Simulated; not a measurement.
# H-SiSi-F chair monolayer in a perpendicular field

Aim: how the H-SiSi-F chair monolayer screens a field along its normal, and what the field does to its bands. A positive field points along +c.

Program: an electronic-structure code. Level of theory: plane-wave DFT, PBE-D3(BJ), built-in PAW. Results are calculated unless marked as measured.

## (1) The structure

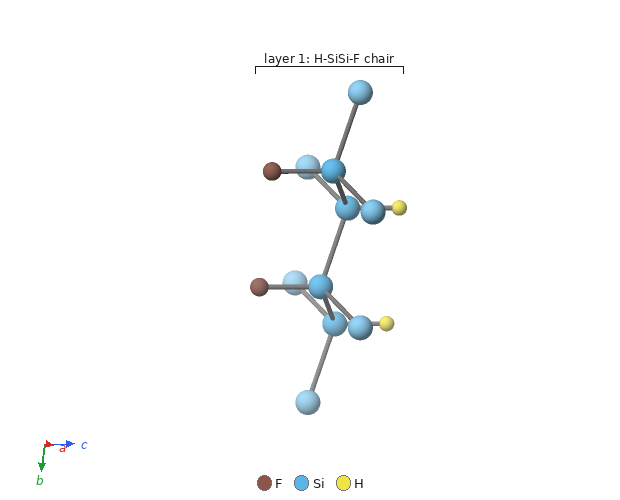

Start, viewed from the side, with the c axis across the page; fluorine brown, silicon blue, hydrogen yellow. 1×2×1 cells are drawn. Some periodic images of atoms are drawn too.

The cell holds 4 atoms: 1 F, 2 Si and 1 H. Its edges and angles: a = 3.663 Å, b = 3.663 Å, c = 38.640 Å, α = 90.0°, β = 90.0°, γ = 120.0°. Vacuum lies along c.

## (2) Relaxing the slab

The starting cell is a guess, so the in-plane lattice and the atoms are relaxed first, with the slab cut off from its images along the normal.

input.yaml

```yaml
crystal:
  lattice:
    - [3.663, 0.0, 0.0]
    - [-1.8315, 3.1722510541, 0.0]
    - [0.0, 0.0, 38.6399999995]
  atoms:
    - { symbol: F, position: [0.6666666667, 0.3333333333, 0.450310559] }
    - { symbol: Si, position: [0.6666666667, 0.3333333333, 0.4937888199] }
    - { symbol: Si, position: [0.3333333333, 0.6666666667, 0.5129399586] }
    - { symbol: H, position: [0.3333333333, 0.6666666667, 0.549689441] }
  periodic: [true, true, false]
kpoints:
  mp_grid: { grid: [12, 12, 1] }
hamiltonian:
  xc: pbe
  dispersion: d3bj
scf:
  occupations: { method: fermi_dirac, width: 0.05 }
  convergence: { dr2_threshold: 1.0e-09 }
relax:
  f_tol: 0.004
  max_steps: 90
  cell: {}
output:
  write_potential: true
  write_density: true
  volumetric_format: npy
```

Started as:

```
$ dft run input.yaml --threads 2 --pin off --max-ram 3072MiB --backend cpu --events-out ev --progress --plain --runs-dir out
```

Numbers of over 12 decimals in the logs are rounded to 6 here.

Output:

```text
Warning: relax.cell: scf.convergence.dr2_threshold = 1e-9 eV is looser than the 2.08827558543e-10 eV advised for a relaxation that steers and ends on the stress (1e-10 eV for each atom of the cell: 4, times the square of relax.cell.stress_2d_tol = 0.05 N/m over 13.8 Å (the atoms' height at the walk's start and 5 Å past either face), 3.613e-2 GPa, over a crystal's default 0.05). What an SCF threshold leaves in a stress goes as its square root, and in the free energy as the threshold itself, and one threshold admits the most on a small cell: [figures from the program's tests cut] Set scf.convergence.dr2_threshold to 2.08827558543e-10 eV or tighter. [rest of the remark cut]
Engine: dft, x86_64-unknown-linux-gnu
Pseudopotentials: kind: paw
Pseudopotential: F, paw, valence charge 7, recommended cutoff 420 eV (normal), F.paw
Pseudopotential: Si, paw, valence charge 4, recommended cutoff 420 eV (normal), Si.paw
Pseudopotential: H, paw, valence charge 1, recommended cutoff 420 eV (normal), H.paw
Functional definition: PBE
  parameter kappa = 0.804
  parameter beta = 0.066725
  exchange = pbe_x(kappa = kappa, mu = beta*pi^2/3)
  correlation = pbe_c(beta = beta)
Crystal: 4 atoms, lattice volume = 448.995 Å³
Basis set: ecut = 420 eV, 8697 PW (Γ), exchange–correlation on 50×50×540 points (8 copies of the dense FFT grid, shifted against one another)
Bands: 12, of which v1, the nominal top of the filled ones, is band 8 counted from 1 (7 counted from 0)
Symmetry: 6 space group operations
Space group: P3m1 (ITA 156), of the structure as read, at distance tolerance 7.7e-5 Å
k-points: 19 of 144 (time reversal used)
Non-local potential: F, projectors of the file, l = 0: 2, l = 1: 2, l = 2: 1
Non-local potential: Si, projectors of the file, l = 0: 2, l = 1: 2, l = 2: 2
Non-local potential: H, projectors of the file, l = 0: 2, l = 1: 1
PAW form: soft (Blöchl's): semilocal exchange-correlation on the pseudo side does not see the compensation charge
PAW one-centre angular grid: F, 110 points (default); XC on 64 Gauss nodes
PAW one-centre angular grid: Si, 110 points (default); XC on 64 Gauss nodes
PAW one-centre angular grid: H, 110 points (default); XC on 64 Gauss nodes
Initial density: superposition of atomic densities (neutral atoms: chi_scale 0, normalization atom), corrected by the library's trained network
Initial wavefunctions: pseudopotential atomic-orbital guess
Functional: x = pbe(κ = 0.804, μ = 0.219515), c = pbe(β = 0.066725)
SCF iter   1: F=—  HF=-2096.458920 eV  |F-HF|=—  |Δ(HF+E_count)|=         —  Δρ=1.43e-3  dr2=3.06e-2  ethr=1.77e-3  ⟨swp⟩=12.6  Hψ=2567  notcnv=0
preconditioner: auto → Resta (q_TF=auto, 1.565 Å⁻¹)  ε∞=1.5  [insulator: Δε(μ)=1.538 eV  Ē_g=9.247 eV  σ=0.050 eV  W_gap=1.00  n_scr=18 (ndim 8)  ℏωp=6.6 eV  f_vac=0.829  D(μ)=0.00/eV (n_scr^D=0)  ε∞_Penn≈1.5  vacuum switching on, ρ_ref=6.2e-3 e/Å³]
SCF iter   2: F=—  HF=-2096.456751 eV  |F-HF|=—  |Δ(HF+E_count)|=   2.17e-3  Δρ=9.84e-4  dr2=1.37e-2  ethr=1.92e-4  ⟨swp⟩=4.6  Hψ=679  notcnv=0
SCF iter   3: F=—  HF=-2096.454618 eV  |F-HF|=—  |Δ(HF+E_count)|=   2.13e-3  Δρ=4.37e-4  dr2=1.03e-3  ethr=8.56e-5  ⟨swp⟩=3.5  Hψ=425  notcnv=0
SCF iter   4: F=—  HF=-2096.455185 eV  |F-HF|=—  |Δ(HF+E_count)|=   5.66e-4  Δρ=1.41e-4  dr2=1.08e-4  ethr=6.45e-6  ⟨swp⟩=2.9  Hψ=485  notcnv=0
SCF iter   5: F=—  HF=-2096.455342 eV  |F-HF|=—  |Δ(HF+E_count)|=   1.57e-4  Δρ=4.68e-5  dr2=9.11e-6  ethr=6.72e-7  ⟨swp⟩=2.6  Hψ=457  notcnv=0
SCF iter   6: F=—  HF=-2096.455345 eV  |F-HF|=—  |Δ(HF+E_count)|=   3.01e-6  Δρ=1.89e-5  dr2=1.21e-6  ethr=5.70e-8  ⟨swp⟩=3.1  Hψ=515  notcnv=0
SCF iter   7: F=—  HF=-2096.455350 eV  |F-HF|=—  |Δ(HF+E_count)|=   4.95e-6  Δρ=2.70e-6  dr2=2.53e-8  ethr=7.55e-9  ⟨swp⟩=2.8  Hψ=444  notcnv=0
SCF iter   8: F=—  HF=-2096.455350 eV  |F-HF|=—  |Δ(HF+E_count)|=   1.24e-7  Δρ=6.70e-7  dr2=1.11e-9  ethr=1.58e-10  ⟨swp⟩=2.7  Hψ=422  notcnv=0
SCF iter   9: F=-2096.455350 eV  HF=-2096.455350 eV  |F-HF|=3.41e-11  |Δ(HF+E_count)|=   4.89e-9  Δρ=9.28e-8  dr2=2.54e-11  ethr=6.25e-12  ⟨swp⟩=11.4  Hψ=1788  notcnv=0
SCF 1 converged in 9 iterations: F = -2096.455350 eV  dr2 = 2.54e-11
  greatest PAW one-centre occupation: 0.932 electrons in one spin orbital (limit 2), on the F atom at site 0 (counted from 0), in its partial waves of l = 0
relax step   1: F+E_penalty+E_count = -2096.45535000 eV  Δ(F+E_penalty+E_count) = +0.000e0 eV  max|allowed force component| = 2.359e0 eV/Å  Δτ_max = 0.0000 Å  P = +6.269 N/m  Ω = 448.995 Å³  fix = [c, alpha, beta]  reactions: c +0.000 N/m  (9 SCF iters, accepted)
Crystal: 4 atoms, lattice volume = 476.290 Å³
Basis set: ecut = 420 eV, 9321 PW (Γ), exchange–correlation on 50×50×540 points (8 copies of the dense FFT grid, shifted against one another)
Initial density: handed on by an earlier stage of this run
Initial wavefunctions: those handed on with the density
iter 1 solved again at ethr=1.77e-4 eV; its pass at ethr=3.10e-3 eV (dr2=2.83e-2 eV) is discarded
SCF iter   1: F=—  HF=-2096.731865 eV  |F-HF|=—  |Δ(HF+E_count)|=         —  Δρ=2.33e-3  dr2=2.90e-2  ethr=1.77e-4  ⟨swp⟩=2.2  Hψ=2311  notcnv=0
preconditioner: auto → Resta (q_TF=auto, 1.550 Å⁻¹)  ε∞=1.5  [insulator: Δε(μ)=1.593 eV  Ē_g=9.202 eV  σ=0.050 eV  W_gap=1.00  n_scr=18 (ndim 8)  ℏωp=6.4 eV  f_vac=0.833  D(μ)=0.00/eV (n_scr^D=0)  ε∞_Penn≈1.5  vacuum switching on, ρ_ref=6.1e-3 e/Å³]
SCF iter   2: F=—  HF=-2096.723888 eV  |F-HF|=—  |Δ(HF+E_count)|=   7.98e-3  Δρ=1.02e-3  dr2=4.61e-3  ethr=1.77e-4  ⟨swp⟩=3.4  Hψ=484  notcnv=0
SCF iter   3: F=—  HF=-2096.723139 eV  |F-HF|=—  |Δ(HF+E_count)|=   7.49e-4  Δρ=1.62e-4  dr2=2.22e-4  ethr=2.88e-5  ⟨swp⟩=2.8  Hψ=470  notcnv=0
SCF iter   4: F=—  HF=-2096.723155 eV  |F-HF|=—  |Δ(HF+E_count)|=   1.52e-5  Δρ=7.87e-5  dr2=1.10e-4  ethr=1.39e-6  ⟨swp⟩=2.8  Hψ=423  notcnv=0
SCF iter   5: F=—  HF=-2096.723143 eV  |F-HF|=—  |Δ(HF+E_count)|=   1.12e-5  Δρ=4.23e-5  dr2=6.49e-6  ethr=6.85e-7  ⟨swp⟩=1.8  Hψ=272  notcnv=0
SCF iter   6: F=—  HF=-2096.723211 eV  |F-HF|=—  |Δ(HF+E_count)|=   6.76e-5  Δρ=2.32e-5  dr2=2.31e-6  ethr=4.06e-8  ⟨swp⟩=2.6  Hψ=441  notcnv=0
SCF iter   7: F=—  HF=-2096.723211 eV  |F-HF|=—  |Δ(HF+E_count)|=   9.95e-8  Δρ=4.64e-6  dr2=8.36e-8  ethr=1.44e-8  ⟨swp⟩=2.7  Hψ=427  notcnv=0
SCF iter   8: F=—  HF=-2096.723215 eV  |F-HF|=—  |Δ(HF+E_count)|=   4.40e-6  Δρ=1.16e-6  dr2=4.05e-9  ethr=5.23e-10  ⟨swp⟩=2.7  Hψ=437  notcnv=0
SCF iter   9: F=-2096.723215 eV  HF=-2096.723215 eV  |F-HF|=1.15e-10  |Δ(HF+E_count)|=   1.17e-9  Δρ=2.54e-7  dr2=1.35e-10  ethr=6.25e-12  ⟨swp⟩=11.3  Hψ=1739  notcnv=0
[...]
relax step   5: F+E_penalty+E_count = -2096.79709469 eV  Δ(F+E_penalty+E_count) = -3.270e-3 eV  max|allowed force component| = 1.041e-2 eV/Å  Δτ_max = 0.0148 Å  P = -0.077 N/m  Ω = 503.650 Å³  energy of the carried Pulay correction = -1.179e-2 eV  fix = [c, alpha, beta]  reactions: c -0.000 N/m  (8 SCF iters, accepted)
relax step   6: F+E_penalty+E_count = -2096.79737954 eV  Δ(F+E_penalty+E_count) = -2.848e-4 eV  max|allowed force component| = 5.729e-3 eV/Å  Δτ_max = 0.0017 Å  P = -0.010 N/m  Ω = 502.689 Å³  energy of the carried Pulay correction = -1.159e-2 eV  fix = [c, alpha, beta]  reactions: c -0.000 N/m  (6 SCF iters, accepted)
relax step   7: F+E_penalty+E_count = -2096.79740671 eV  Δ(F+E_penalty+E_count) = -2.718e-5 eV  max|allowed force component| = 2.513e-4 eV/Å  Δτ_max = 0.0002 Å  P = -0.001 N/m  Ω = 502.566 Å³  energy of the carried Pulay correction = -1.157e-2 eV  fix = [c, alpha, beta]  reactions: c -0.000 N/m  (5 SCF iters, accepted)
relax step   8: F+E_penalty+E_count = -2096.82365177 eV  Δ(F+E_penalty+E_count) = -2.625e-2 eV  max|allowed force component| = 6.743e-3 eV/Å  Δτ_max = 0.0000 Å  P = +0.398 N/m  Ω = 502.566 Å³  fix = [c, alpha, beta]  reactions: c +0.000 N/m  stress off target by 3.98e-1 N/m on what of the cell is left free  SCF on the basis re-selected at this cell (its energy is not comparable with the rows above)  (8 SCF iters)
relax step   9: F+E_penalty+E_count = -2096.82449119 eV  Δ(F+E_penalty+E_count) = -8.394e-4 eV  max|allowed force component| = 2.301e-3 eV/Å  Δτ_max = 0.0034 Å  P = +0.096 N/m  Ω = 506.856 Å³  energy of the carried Pulay correction = -8.711e-4 eV  fix = [c, alpha, beta]  reactions: c +0.000 N/m  (7 SCF iters, accepted)
relax step  10: F+E_penalty+E_count = -2096.82430580 eV  Δ(F+E_penalty+E_count) = +1.854e-4 eV  max|allowed force component| = 5.562e-4 eV/Å  Δτ_max = 0.0011 Å  P = +0.002 N/m  Ω = 508.240 Å³  energy of the carried Pulay correction = -1.166e-3 eV  fix = [c, alpha, beta]  reactions: c +0.000 N/m  (7 SCF iters, accepted)
iter 1 solved again at ethr=1.19e-6 eV; its pass at ethr=3.10e-3 eV (dr2=1.90e-4 eV) is discarded
SCF iter   1: F=—  HF=-2096.824866 eV  |F-HF|=—  |Δ(HF+E_count)|=         —  Δρ=3.27e-5  dr2=5.55e-7  ethr=1.19e-6  ⟨swp⟩=4.6  Hψ=3351  notcnv=0
eigensolver tolerance schedule: the retry pair's looser diagonalisation over-reported the residual by 340.69 of it (diagonalisation noise at 0.15 of the residual, at the tolerance the schedule requests for it); recorded, not acted on — ethr = c·dr2/N_el stays at c = 1.0e-1
preconditioner: auto → Resta (q_TF=auto, 1.533 Å⁻¹)  ε∞=1.4  [insulator: Δε(μ)=1.653 eV  Ē_g=9.286 eV  σ=0.050 eV  W_gap=1.00  n_scr=18 (ndim 8)  ℏωp=6.2 eV  f_vac=0.832  D(μ)=0.00/eV (n_scr^D=0)  ε∞_Penn≈1.4  vacuum switching on, ρ_ref=6.3e-3 e/Å³]
SCF iter   2: F=—  HF=-2096.825310 eV  |F-HF|=—  |Δ(HF+E_count)|=   4.44e-4  Δρ=1.50e-5  dr2=1.39e-7  ethr=3.47e-9  ⟨swp⟩=3.4  Hψ=544  notcnv=0
SCF iter   3: F=—  HF=-2096.825454 eV  |F-HF|=—  |Δ(HF+E_count)|=   1.44e-4  Δρ=5.84e-6  dr2=4.71e-8  ethr=8.72e-10  ⟨swp⟩=2.4  Hψ=389  notcnv=0
SCF iter   4: F=—  HF=-2096.825487 eV  |F-HF|=—  |Δ(HF+E_count)|=   3.35e-5  Δρ=1.55e-6  dr2=1.64e-8  ethr=2.95e-10  ⟨swp⟩=2.3  Hψ=396  notcnv=0
iter 5 met the thresholds in force, and the SCF goes on: an eigenvalue changes by 12.61 meV, over its tolerance of 1.10 meV (output.eigenvalues, Limitations)
SCF iter   5: F=-2096.825490 eV  HF=-2096.825489 eV  |F-HF|=5.49e-7  |Δ(HF+E_count)|=   1.76e-6  Δρ=4.49e-7  dr2=4.28e-10  ethr=6.25e-12  ⟨swp⟩=13.6  Hψ=2159  notcnv=0
SCF iter   6: F=-2096.825490 eV  HF=-2096.825490 eV  |F-HF|=1.31e-7  |Δ(HF+E_count)|=   4.19e-7  Δρ=1.19e-7  dr2=3.53e-11  ethr=2.67e-12  ⟨swp⟩=8.2  Hψ=1550  notcnv=0
SCF 11 converged in 6 iterations: F = -2096.825490 eV  dr2 = 3.53e-11
relax step  11: F+E_penalty+E_count = -2096.82548967 eV  Δ(F+E_penalty+E_count) = -1.184e-3 eV  max|allowed force component| = 7.220e-4 eV/Å  Δτ_max = 0.0000 Å  P = +0.009 N/m  Ω = 508.240 Å³  fix = [c, alpha, beta]  reactions: c +0.000 N/m  stress off target by 9.15e-3 N/m on what of the cell is left free  SCF on the basis re-selected at this cell (its energy is not comparable with the rows above)  (6 SCF iters)
basis re-selected at this cell: Δ(F+E_penalty+E_count) = -1.184e-3 eV, ΔP = +0.007 N/m vs the last step (what re-selecting the basis moved, of the pressure what is left beyond the Pulay correction that the steps carried, after the strain that the cell walked since its last selection, with what the two solves' SCF thresholds leave and, on support functions, any second-order correction that the steps lacked; it is no m [...]
WARN: The output density's exchange-correlation potential varies sharply where the density is thin. Do not read a vacuum level from v_tot or v_xc, or from such a field of the output density. On a cell that repeats whose density bears no net charge and no dipole along the vacuum's axis use v_es (v_loc + v_h of the components); under efield.dipole_correction with no amplitude use v_es + v_field, which holds any externa [...]
SCF converged after 6 iterations
an eigenvalue changed by more than its tolerance at an iteration that met the thresholds in force, so the SCF went on 1 time: the last check found none over its tolerance
Free energy (F): -2096.825490 eV
Harris-Foulkes:  -2096.825490 eV  (|F-HF|=1.31e-7)
Internal energy: -2096.825490 eV  (E = F + TS)
E sigma→0 (E₀):  -2096.825490 eV
Fermi energy:    -4.969821 eV
--- Per-component energies (eV) ---
  E_band       = -211.015174
  E_kinetic    = 301.080938
  E_local      = -15316.813071  (includes V_loc(G=0)·N_el)
  E_nonlocal   = 126.229342
  E_hartree    = 7478.220419
  E_xc         = -198.395056
  E_vxc        = -206.245276  (∫ρ·V_xc dr)
  E_paw        = -1226.649231  (= ΣΔE_a)
  E_vpaw       = -71.709063  (= ΣTr[D̂ρ^β])
  E_aug_tail   = 0.000850  (compensation charges beyond the density's cutoff)
  E_ewald      = 6739.868728
  E_disp       = -0.368410  (pairwise vdW)
  E_smearing   = -0.000000  (= −TS)
  E_closure    = 0.000000  (closes the sum)
  Σ components = -2096.825490   (vs F -2096.825490, Δ=0.00e0)
--- Forces (eV/Å), atoms counted from 1 ---
  atom   1  F      0.00000000     0.00000000    -0.00073270
  atom   2  Si    -0.00000000    -0.00000000     0.00043941
  atom   3  Si     0.00000000     0.00000000    -0.00018701
  atom   4  H      0.00000000     0.00000000     0.00043734
  max |Σ_I F_I| component: 4.30e-5 eV/Å
--- 2D stress c σ (N/m, compression-positive) ---
        0.009145       0.000000       0.000000
        0.000000       0.009145      -0.000000
        0.000000      -0.000000       0.000000
  P = ½ c Tr σ = 0.0091 N/m
--- Band table (eV; the first three rows and the last of 19) ---
  k-point 0: bands = [... 4 lower, -10.6307, -9.8505, -5.8177, -5.8177, -4.1644, -2.0338, -1.9581, -1.9581]
  k-point 1: bands = [... 4 lower, -10.6402, -9.8238, -6.4167, -5.9560, -3.8094, -2.1097, -1.7342, -1.6687]
  k-point 2: bands = [... 4 lower, -10.6664, -9.7866, -7.4182, -6.2684, -3.4965, -2.2799, -1.1906, -0.9155]
  k-point 18: bands = [... 4 lower, -10.8673, -10.8038, -8.7023, -8.5232, -2.1234, -1.0082, -0.3854, 0.7703]
  the weakly bound empty levels are not read free of the cell's end (no_gap_told)
--- Relaxed structure (9 steps of the walk, 8 accepted, 2 SCFs on fresh bases) ---
  F+E_penalty+E_count = -2096.82548967 eV   max|allowed force component| = 7.220e-4 eV/Å   (the final SCF, on the basis selected at the relaxed cell)
  cell:  # Å, volume = 508.2403 Å³
    - [3.897182, 0, 0]
    - [-1.948591, 3.375059, 0]
    - [0, 0, 38.6399999995]
  atoms:
    - { symbol: F, position: [0.666667, 0.333333, 0.451269] }
    - { symbol: Si, position: [0.666667, 0.333333, 0.493225] }
    - { symbol: Si, position: [0.333333, 0.666667, 0.511666] }
    - { symbol: H, position: [0.333333, 0.666667, 0.550569] }
```

Run time: 2.6 min. Hardware: 2 threads of Intel Xeon at 2.50GHz (Skylake/Cascade Lake), shared host; peak memory 0.66 GiB.

Step by step:

```
step  energy less that of the first step (eV)  largest force component (eV/Å)  volume (Å³)
   1                                   0.0000                          2.3587       449.00
   2                                  -0.2679                          1.2599       476.29
   3                                  -0.3385                          0.1680       501.51
   4                                  -0.3381                          0.2620       501.90
   5                                  -0.3417                          0.0104       503.65
   6                                  -0.3420                          0.0057       502.69
   7                                  -0.3421                          0.0003       502.57
  8*                                  -0.3683                          0.0067       502.57
   9                                  -0.3691                          0.0023       506.86
  10                                  -0.3690                          0.0006       508.24
 11*                                  -0.3701                          0.0007       508.24
```

Relaxation steps marked * repeat the geometry before them on a plane-wave basis chosen anew for their cell, so energy and pressure can jump there. Relaxation step 4 was tried and not accepted.

Forces are held to the 6 operations that the run works with; a distortion that breaks them can't arise in this run.

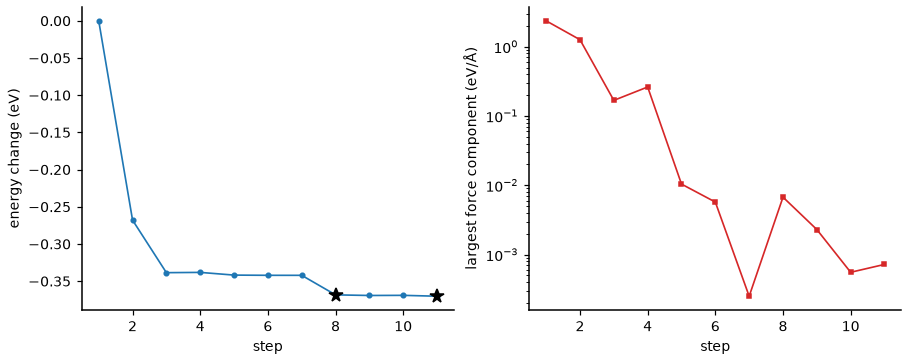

Energy and largest force along the relaxation. Stars mark steps on a basis chosen anew.

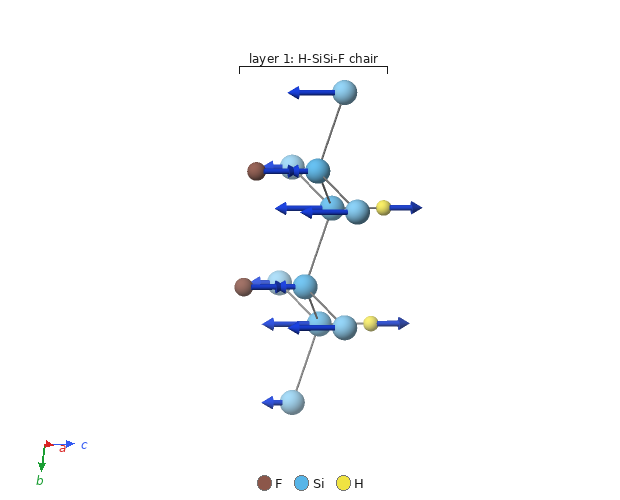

Displacements in the relaxation, exaggerated, measured against the changing cell; the longest in the cell stands for 0.05 Å. 1×2×1 cells are drawn. Some periodic images of atoms are drawn too.

```
cell as run  before  after  change
      a (Å)   3.663  3.897  +6.4 %
      b (Å)   3.663  3.897  +6.4 %
```

The atoms that moved most (Å, along periodic axes as changes of fractional coordinates times the final cell, across vacuum about the mean position):

```
atom     dx     dy      dz  length
 Si3  0.000  0.000  -0.049   0.049
  F1  0.000  0.000   0.037   0.037
  H4  0.000  0.000   0.034   0.034
 Si2  0.000  0.000  -0.022   0.022
```

The lattice constant a goes from 3.663 to 3.897 Å.

(Continued in part 2 of 2.)

[Logs are printed without paths, hosts, clocks, repeated set-up lines and the standing remarks that a program may print on its own settings, such as how far it seeks lower states.]

[Hosts, paths, dates, database ids (printed as entryN), source tags and the programs' standing remarks are cut or masked in the printed files.]

[Maps of the electrostatic potential energy from the program leave out the sawtooth potential of an applied field or a dipole correction, so their vacuum need not be flat; planar profiles and work functions include it.]
